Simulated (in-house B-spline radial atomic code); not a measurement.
# Pu¹¹⁺: excited configurations in jj coupling

Wanted: excitation energies of Pu¹¹⁺ as differences of total energies (ΔSCF).

Method: Dirac-Hartree-Fock, average of configuration, Fermi nucleus, basis-set limit. Code: in-house B-spline radial atomic code version 1.

## (1) Starting point

```
element       : plutonium (Z = 94)
charge        : +11
electrons     : 83
configuration : 1s2 2s2 2p6 3s2 3p6 3d10 4s2 4p6 4d10 4f14 5s2 5p6 5d10 5f-1 6s2 6p-2
Hamiltonian   : Dirac-Coulomb
nucleus       : Fermi, rms radius 5.895 fm
```

In configurations, a minus sign after the shell means j = l − 1/2 and a plus sign j = l + 1/2; the count of electrons follows.

The run's settings:

```ini
Z = 94
electrons = 83.0
configuration = 1s2 2s2 2p6 3s2 3p6 3d10 4s2 4p6 4d10 4f14 5s2 5p6 5d10 5f-1 6s2 6p-2
hamiltonian = dirac
method = hf
spin_polarised = False
nucleus = fermi
rms_radius = 5.8948
mass_number = 244
atomic_mass = 244.064204401
speed_of_light = 137.035999084
```

From the earlier run of the reference: total energy -29627.334289 hartree. Levels, eight at most:

```
orbital  occupation  energy (eV)  <r> (bohr)
  5s1/2           2      -543.57      0.6399
  5p1/2           2      -472.35      0.6624
  5p3/2           4      -405.18      0.7351
  5d3/2           4      -296.21      0.8055
  5d5/2           6      -284.04      0.8265
  6s1/2           2      -207.03       1.274
  6p1/2           2      -182.85       1.356
  5f5/2           1      -170.05       1.029
```

## (2) Run with 1s2 2s2 2p6 3s2 3p6 3d10 4s2 4p6 4d10 4f14 5s2 5p6 5d10 6s2 6p-1 6p+1 10s1

The run's settings:

```ini
Z = 94
electrons = 83.0
configuration = 1s2 2s2 2p6 3s2 3p6 3d10 4s2 4p6 4d10 4f14 5s2 5p6 5d10 6s2 6p-1 6p+1 10s1
hamiltonian = dirac
method = hf
spin_polarised = False
nucleus = fermi
rms_radius = 5.8948
mass_number = 244
atomic_mass = 244.064204401
speed_of_light = 137.035999084
```

Main fields of the result record, rounded:

```text
status: converged
iterations: 9
energy [hartree]: {"total": -29621.895595, "kinetic": 36635.1408945, "nuclear": -76197.2528615, "coulomb": 10416.9737582, "exact_exchange": -476.757386186}
breit [hartree]: {"gaunt": 45.47265, "retardation": -4.783417, "frequency_dependence": -1.115612}
qed [hartree]: {"self_energy": 37.22398, "uehling": -9.587406, "wichmann_kroll": 0.5232428}
total_with_corrections [hartree]: -29554.1246381
orbitals [hartree, bohr; first row names the columns]:
  - ["name", "occ", "eps", "<r>"]
  - ["1s1/2", 2.0, -4515.9501, 0.013227]
  - ["2s1/2", 2.0, -863.35267, 0.054678]
  - ["2p1/2", 2.0, -832.44863, 0.044196]
  - ["2p3/2", 4.0, -675.69144, 0.054663]
  - ["3s1/2", 2.0, -228.09881, 0.14235]
  - ["3p1/2", 2.0, -214.04545, 0.13369]
  - ["3p3/2", 4.0, -177.35588, 0.15241]
  - ["3d3/2", 4.0, -155.32058, 0.13146]
  - ["3d5/2", 6.0, -148.02242, 0.13696]
  - ["4s1/2", 2.0, -65.909741, 0.30869]
  - ["4p1/2", 2.0, -59.48664, 0.30684]
  - ["4p3/2", 4.0, -49.678088, 0.34235]
  - ["4d3/2", 4.0, -39.453195, 0.33829]
  - ["4d5/2", 6.0, -37.648254, 0.34897]
  - ["4f5/2", 6.0, -24.155836, 0.33652]
  - ["4f7/2", 8.0, -23.682319, 0.34172]
  - ["5s1/2", 2.0, -20.729935, 0.6383]
  - ["5p1/2", 2.0, -18.070776, 0.66141]
  - ["5p3/2", 4.0, -15.627478, 0.73161]
  - ["5d3/2", 4.0, -11.534731, 0.7974]
  - ["5d5/2", 6.0, -11.145821, 0.82025]
  - ["6s1/2", 2.0, -8.1499898, 1.2542]
  - ["6p1/2", 1.0, -7.2717465, 1.3282]
  - ["6p3/2", 1.0, -6.5974751, 1.4487]
  - ["10s1/2", 1.0, -1.3863651, 6.5272]
sum_r [bohr^k]: {"-1": 810.7869, "1": 39.2019, "2": 71.39649}
energy_minus_base [hartree]: 5.43869394
energy_minus_base_with_corrections [hartree]: 5.43798312
```

Wall time 1.6 s (1 thread, shared host).

energy_minus_base is the energy less that of the reference run.

## (3) 1s2 2s2 2p6 3s2 3p6 3d10 4s2 4p6 4d10 4f14 5s2 5p6 5d10 5f-1 6s2 6p-1 8s1

The run's settings:

```ini
Z = 94
electrons = 83.0
configuration = 1s2 2s2 2p6 3s2 3p6 3d10 4s2 4p6 4d10 4f14 5s2 5p6 5d10 5f-1 6s2 6p-1 8s1
hamiltonian = dirac
method = hf
spin_polarised = False
nucleus = fermi
rms_radius = 5.8948
mass_number = 244
atomic_mass = 244.064204401
speed_of_light = 137.035999084
```

Result record:

```text
status: converged
iterations: 9
energy [hartree]: {"total": -29623.2919248, "kinetic": 36636.0755358, "nuclear": -76229.8858815, "coulomb": 10447.5278879, "exact_exchange": -477.009467071}
breit [hartree]: {"gaunt": 45.46373, "retardation": -4.781685, "frequency_dependence": -1.114573}
qed [hartree]: {"self_energy": 37.22267, "uehling": -9.58755, "wichmann_kroll": 0.5232483}
total_with_corrections [hartree]: -29555.5285753
orbitals [hartree, bohr; first row names the columns]:
  - ["name", "occ", "eps", "<r>"]
  - ["1s1/2", 2.0, -4515.5994, 0.013227]
  - ["2s1/2", 2.0, -862.97525, 0.054677]
  - ["2p1/2", 2.0, -832.07808, 0.044195]
  - ["2p3/2", 4.0, -675.31205, 0.054663]
  - ["3s1/2", 2.0, -227.69614, 0.14235]
  - ["3p1/2", 2.0, -213.64852, 0.13369]
  - ["3p3/2", 4.0, -176.95033, 0.15241]
  - ["3d3/2", 4.0, -154.92812, 0.13146]
  - ["3d5/2", 6.0, -147.61834, 0.13696]
  - ["4s1/2", 2.0, -65.515888, 0.30873]
  - ["4p1/2", 2.0, -59.096431, 0.30688]
  - ["4p3/2", 4.0, -49.284835, 0.34243]
  - ["4d3/2", 4.0, -39.067133, 0.33837]
  - ["4d5/2", 6.0, -37.258111, 0.34904]
  - ["4f5/2", 6.0, -23.778184, 0.33659]
  - ["4f7/2", 8.0, -23.289871, 0.34188]
  - ["5s1/2", 2.0, -20.361922, 0.63952]
  - ["5p1/2", 2.0, -17.727775, 0.66314]
  - ["5p3/2", 4.0, -15.270682, 0.73393]
  - ["5d3/2", 4.0, -11.251026, 0.80176]
  - ["5d5/2", 6.0, -10.810146, 0.82389]
  - ["5f5/2", 1.0, -6.5892334, 1.0148]
  - ["6s1/2", 2.0, -7.8611301, 1.2613]
  - ["6p1/2", 1.0, -7.0347819, 1.3392]
  - ["8s1/2", 1.0, -2.6641146, 3.4271]
sum_r [bohr^k]: {"-1": 811.134, "1": 35.7504, "2": 36.12906}
energy_minus_base [hartree]: 4.04236414
energy_minus_base_with_corrections [hartree]: 4.03404595
```

Run time: 1.6 s. Hardware: 1 thread, shared host.

## (4) 1s2 2s2 2p6 3s2 3p6 3d10 4s2 4p6 4d10 4f14 5s2 5p6 5d10 5f-1 6s2 6p-1 10p+1

The run's settings:

```ini
Z = 94
electrons = 83.0
configuration = 1s2 2s2 2p6 3s2 3p6 3d10 4s2 4p6 4d10 4f14 5s2 5p6 5d10 5f-1 6s2 6p-1 10p+1
hamiltonian = dirac
method = hf
spin_polarised = False
nucleus = fermi
rms_radius = 5.8948
mass_number = 244
atomic_mass = 244.064204401
speed_of_light = 137.035999084
```

Result record:

```text
status: converged
iterations: 9
energy [hartree]: {"total": -29621.8848196, "kinetic": 36634.2570345, "nuclear": -76212.9084151, "coulomb": 10433.7432837, "exact_exchange": -476.97672273}
breit [hartree]: {"gaunt": 45.46283, "retardation": -4.78162, "frequency_dependence": -1.114684}
qed [hartree]: {"self_energy": 37.22092, "uehling": -9.587059, "wichmann_kroll": 0.5232233}
total_with_corrections [hartree]: -29554.1236995
orbitals [hartree, bohr; first row names the columns]:
  - ["name", "occ", "eps", "<r>"]
  - ["1s1/2", 2.0, -4515.7734, 0.013227]
  - ["2s1/2", 2.0, -863.14652, 0.054677]
  - ["2p1/2", 2.0, -832.25027, 0.044195]
  - ["2p3/2", 4.0, -675.48406, 0.054662]
  - ["3s1/2", 2.0, -227.86593, 0.14235]
  - ["3p1/2", 2.0, -213.81912, 0.13369]
  - ["3p3/2", 4.0, -177.12093, 0.15241]
  - ["3d3/2", 4.0, -155.09889, 0.13146]
  - ["3d5/2", 6.0, -147.78908, 0.13696]
  - ["4s1/2", 2.0, -65.683924, 0.30874]
  - ["4p1/2", 2.0, -59.265427, 0.30687]
  - ["4p3/2", 4.0, -49.453714, 0.34242]
  - ["4d3/2", 4.0, -39.236022, 0.33836]
  - ["4d5/2", 6.0, -37.426964, 0.34903]
  - ["4f5/2", 6.0, -23.947151, 0.33658]
  - ["4f7/2", 8.0, -23.458792, 0.34186]
  - ["5s1/2", 2.0, -20.525635, 0.63951]
  - ["5p1/2", 2.0, -17.892609, 0.66303]
  - ["5p3/2", 4.0, -15.434709, 0.73372]
  - ["5d3/2", 4.0, -11.413947, 0.80144]
  - ["5d5/2", 6.0, -10.97272, 0.82354]
  - ["5f5/2", 1.0, -6.7490008, 1.0133]
  - ["6s1/2", 2.0, -8.0124073, 1.2607]
  - ["6p1/2", 1.0, -7.1870434, 1.3373]
  - ["10p3/2", 1.0, -1.2567864, 7.1183]
sum_r [bohr^k]: {"-1": 810.9534, "1": 39.43224, "2": 79.44428}
energy_minus_base [hartree]: 5.44946933
energy_minus_base_with_corrections [hartree]: 5.43892171
```

It took 1.6 s on 1 thread, shared host.

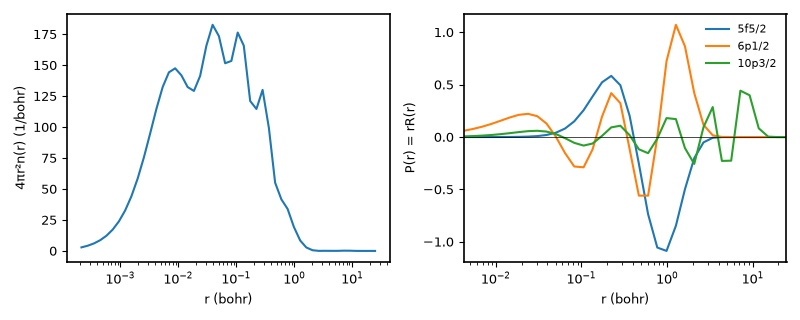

Radial density (left) and the radial functions of 5f5/2, 6p1/2, 10p3/2 (right).

On the record's full grid the radial density has clear maxima near r = 0.0088, 0.039, 0.11, 0.28, 3.4, 7.2 bohr.

## (5) Configuration 1s2 2s2 2p6 3s2 3p6 3d10 4s2 4p6 4d10 4f-6 4f+7 5s2 5p6 5d10 5f-1 6s2 6p-1 6p+2

The run's settings:

```ini
Z = 94
electrons = 83.0
configuration = 1s2 2s2 2p6 3s2 3p6 3d10 4s2 4p6 4d10 4f-6 4f+7 5s2 5p6 5d10 5f-1 6s2 6p-1 6p+2
hamiltonian = dirac
method = hf
spin_polarised = False
nucleus = fermi
rms_radius = 5.8948
mass_number = 244
atomic_mass = 244.064204401
speed_of_light = 137.035999084
```

Result record:

```text
status: converged
iterations: 9
energy [hartree]: {"total": -29610.4758894, "kinetic": 36626.7473808, "nuclear": -76156.6379389, "coulomb": 10393.151892, "exact_exchange": -473.737223234}
breit [hartree]: {"gaunt": 45.48957, "retardation": -4.786468, "frequency_dependence": -1.117113}
qed [hartree]: {"self_energy": 37.22927, "uehling": -9.588149, "wichmann_kroll": 0.5232854}
total_with_corrections [hartree]: -29542.6879521
orbitals [hartree, bohr; first row names the columns]:
  - ["name", "occ", "eps", "<r>"]
  - ["1s1/2", 2.0, -4516.4042, 0.013227]
  - ["2s1/2", 2.0, -863.88305, 0.05468]
  - ["2p1/2", 2.0, -832.96106, 0.044199]
  - ["2p3/2", 4.0, -676.22377, 0.054666]
  - ["3s1/2", 2.0, -228.70462, 0.14234]
  - ["3p1/2", 2.0, -214.66612, 0.13369]
  - ["3p3/2", 4.0, -177.94072, 0.15237]
  - ["3d3/2", 4.0, -155.95024, 0.13146]
  - ["3d5/2", 6.0, -148.58418, 0.13691]
  - ["4s1/2", 2.0, -66.296577, 0.30796]
  - ["4p1/2", 2.0, -59.89856, 0.30599]
  - ["4p3/2", 4.0, -49.975557, 0.34115]
  - ["4d3/2", 4.0, -39.806586, 0.33665]
  - ["4d5/2", 6.0, -37.885326, 0.34729]
  - ["4f5/2", 6.0, -24.553581, 0.3333]
  - ["4f7/2", 7.0, -24.023301, 0.33853]
  - ["5s1/2", 2.0, -20.626603, 0.63325]
  - ["5p1/2", 2.0, -17.961526, 0.65575]
  - ["5p3/2", 4.0, -15.441081, 0.72475]
  - ["5d3/2", 4.0, -11.355147, 0.78873]
  - ["5d5/2", 6.0, -10.895802, 0.81163]
  - ["5f5/2", 1.0, -6.5850784, 0.98676]
  - ["6s1/2", 2.0, -7.8605334, 1.2555]
  - ["6p1/2", 1.0, -6.9599415, 1.3288]
  - ["6p3/2", 2.0, -6.2708477, 1.4544]
sum_r [bohr^k]: {"-1": 810.3548, "1": 34.58094, "2": 27.17553}
energy_minus_base [hartree]: 16.8583996
energy_minus_base_with_corrections [hartree]: 16.8746691
```

Wall time 1.5 s (1 thread, shared host).

## (6) The excitation energies

| net move | configuration | energy above the reference (eV) | with Breit, QED, recoil (eV) | largest <r> (bohr) |
| --- | --- | --- | --- | --- |
| 6p1/2 → 8s | 1s2 2s2 2p6 3s2 3p6 3d10 4s2 4p6 4d10 4f14 5s2 5p6 5d10 5f-1 6s2 6p-1 8s1 | 110.00 | 109.77 | 3.43 |
| 5f5/2, 6p1/2 → 10s, 6p3/2 | 1s2 2s2 2p6 3s2 3p6 3d10 4s2 4p6 4d10 4f14 5s2 5p6 5d10 6s2 6p-1 6p+1 10s1 | 147.99 | 147.98 | 6.53 |
| 6p1/2 → 10p3/2 | 1s2 2s2 2p6 3s2 3p6 3d10 4s2 4p6 4d10 4f14 5s2 5p6 5d10 5f-1 6s2 6p-1 10p+1 | 148.29 | 148.00 | 7.12 |
| 4f7/2, 6p1/2 → 2×6p3/2 | 1s2 2s2 2p6 3s2 3p6 3d10 4s2 4p6 4d10 4f-6 4f+7 5s2 5p6 5d10 5f-1 6s2 6p-1 6p+2 | 458.74 | 459.18 | 1.45 |

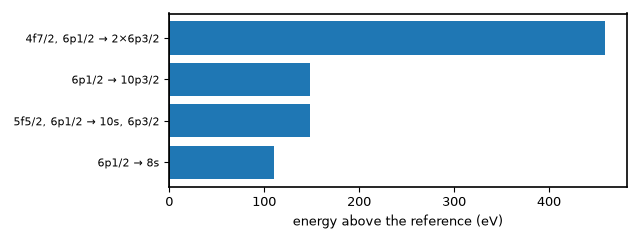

The configurations in order of energy, labelled by the net move of electrons.

**Reading.** The energies run from 110.00 eV (6p1/2 → 8s) to 458.74 eV (4f7/2, 6p1/2 → 2×6p3/2). 1 of them lies more than 2 % above the ionisation threshold that Koopmans' theorem gives (170.05 eV), where such states can decay by emitting an electron. These are averages over configurations, without correlation, not spectroscopic levels.
